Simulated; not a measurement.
Consider C₂H₈BMgS (charge +1).

```yaml
atoms:
  - { symbol: C, position_ang: [-3.0660, -0.9193, -1.9293] }
  - { symbol: C, position_ang: [-0.3318, -2.6116, -0.8280] }
  - { symbol: B, position_ang: [-2.0285, -0.1389, -1.1059] }
  - { symbol: Mg, position_ang: [0.0999, 0.0670, 1.6997] }
  - { symbol: S, position_ang: [-0.4156, -0.8157, -0.5694] }
  - { symbol: H, position_ang: [-4.0637, -0.7927, -1.4733] }
  - { symbol: H, position_ang: [-3.1493, -0.4143, -2.9111] }
  - { symbol: H, position_ang: [-2.8762, -1.9865, -2.0995] }
  - { symbol: H, position_ang: [-2.1287, 1.0154, -0.7694] }
  - { symbol: H, position_ang: [0.6507, -2.9516, -0.4776] }
  - { symbol: H, position_ang: [-1.1364, -3.1219, -0.2852] }
  - { symbol: H, position_ang: [-0.4103, -2.7946, -1.9070] }
  - { symbol: H, position_ang: [0.4885, 0.6280, 3.2173] }
```

Geometry: PBE0-D3(BJ)/def2-SVP.

Computed with isolated molecule in a Gaussian basis; Kohn-Sham density functional theory, functional PBE0.

> What will maps of the electron density and electron localisation function show?

C–B (1.54 Å): ρ is about 1.5 e/Å³ halfway; the ELF peaks at about 0.95 between the atoms (a shared electron pair).
C–S (1.82 Å): the density is about 1.2 e/Å³ at the midpoint; the ELF peaks at about 0.95 between the atoms (localised, covalent bonding).
B–S (1.83 Å): ρ is about 1.2 e/Å³ halfway; the ELF peaks at about 0.95 between the atoms: localised, covalent bonding.
C–H (1.10 Å): ρ is about 1.9 e/Å³ halfway; the ELF climbs to about 1 towards the hydrogen, as it does in any bond to H; a covalent bond by its length.

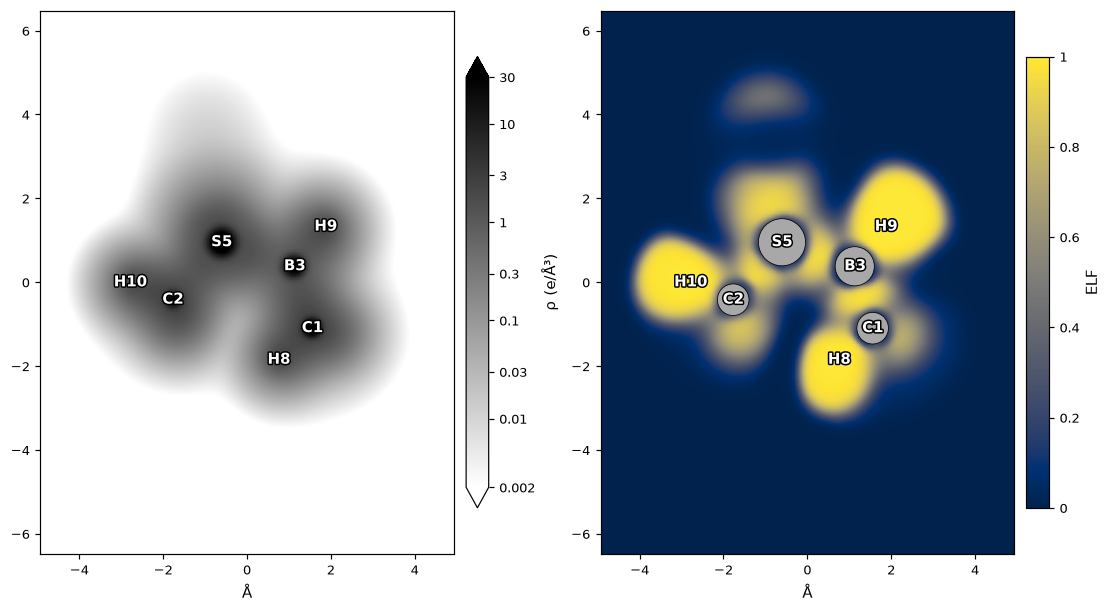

Computed electron density and electron localisation function on the plane of atoms C1, B3 and H9, in this order. Grey discs cover the atomic cores in the ELF map. 

Time and hardware: the run behind this (13 atoms in its input) took 5.4 s of wall time on 2 threads of Arm Neoverse V2. Command: `dft run input.yaml --threads 2 --pin off --max-ram 4350MiB --events-out events.jsonl --progress --plain --runs-dir runs`. The host was shared, so the time is rough. The program was a development build.
